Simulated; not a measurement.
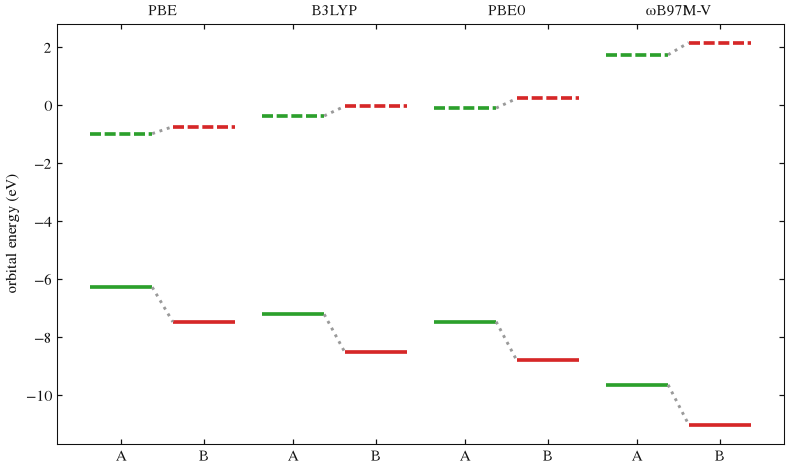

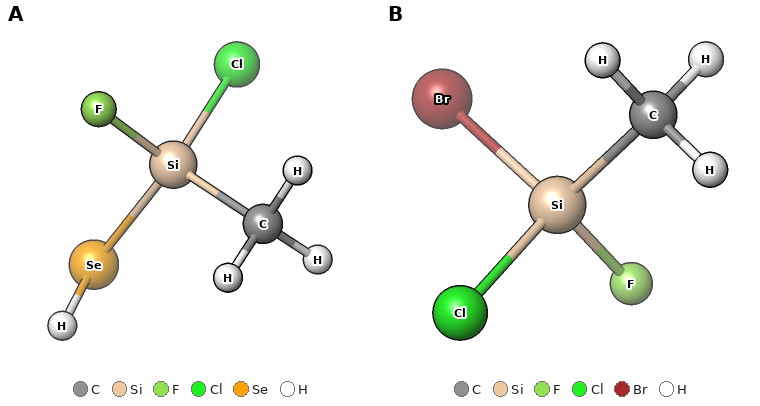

One change: A, CH₄ClFSeSi (SMILES C[Si@@](F)(Cl)[SeH]), becomes B, CH₃BrClFSi (SMILES C[Si@@](F)(Cl)Br). SeH on Si is replaced by Br. HOMO (solid) and LUMO (dashed) computed in def2-TZVPP at PBE0-D4/def2-TZVP geometries, both minima by their frequencies, gas phase. Empty levels above zero depend strongly on the basis.

Question: What does the change do to HOMO and LUMO?

Answer: PBE: the HOMO falls by 1.20 eV, the LUMO rises by 0.24 eV, and the separation goes from 5.29 to 6.74 eV. B3LYP: the HOMO falls by 1.31 eV, the LUMO rises by 0.34 eV, and the separation goes from 6.84 to 8.49 eV. PBE0: the HOMO falls by 1.34 eV, the LUMO rises by 0.33 eV, and the separation goes from 7.36 to 9.03 eV. ωB97M-V: the HOMO falls by 1.38 eV, the LUMO rises by 0.42 eV, and the separation goes from 11.38 to 13.17 eV.

Question: Do the functionals agree on the effect?

Answer: They agree on the direction for both levels; the HOMO shift lies between −1.38 and −1.20 eV and the LUMO shift between 0.24 and 0.42 eV, while the separations themselves differ by up to 6.4 eV between functionals.
